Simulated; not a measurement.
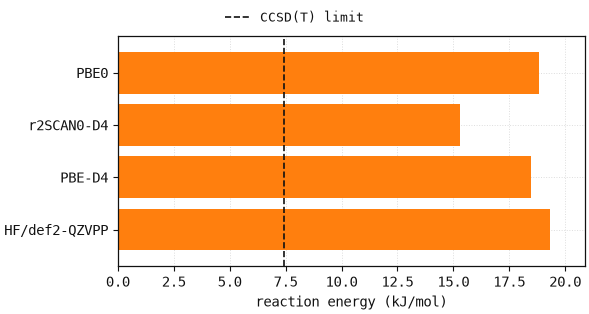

Electronic reaction energy of GeH₂F₂ ([F][GeH2][F]) + SiH₄O (O[SiH3]) → GeSiH₅OF ([F][GeH2][O][SiH3]) + HF (F) (SMILES in brackets) at several levels (functionals in def2-TZVPP unless a basis is named), isolated molecules at PBE0-D4 triple-zeta geometries, minima by their frequencies, no zero-point or thermal terms. The line is frozen-core CCSD(T) at the basis limit (MP2 extrapolated from triple and quadruple zeta, plus CCSD(T) less MP2 in a smaller set). No dispersion term is added to PBE0.

> What range do the values span, the line included?

From 7.4 kJ/mol (CCSD(T) limit) to 19.3 kJ/mol (HF/def2-QZVPP).

> Give the values.

```csv
level,kJ/mol,less CCSD(T) limit
PBE0,18.8,11.4
r2SCAN0-D4,15.3,7.8
PBE-D4,18.5,11.1
HF/def2-QZVPP,19.3,11.9
CCSD(T) limit,7.4,0.0
```

Known limits of this run: no scalar relativity up to krypton; outer-core shells are correlated without core-valence functions, which makes the correlated values less sure; one conformer of each flexible molecule.
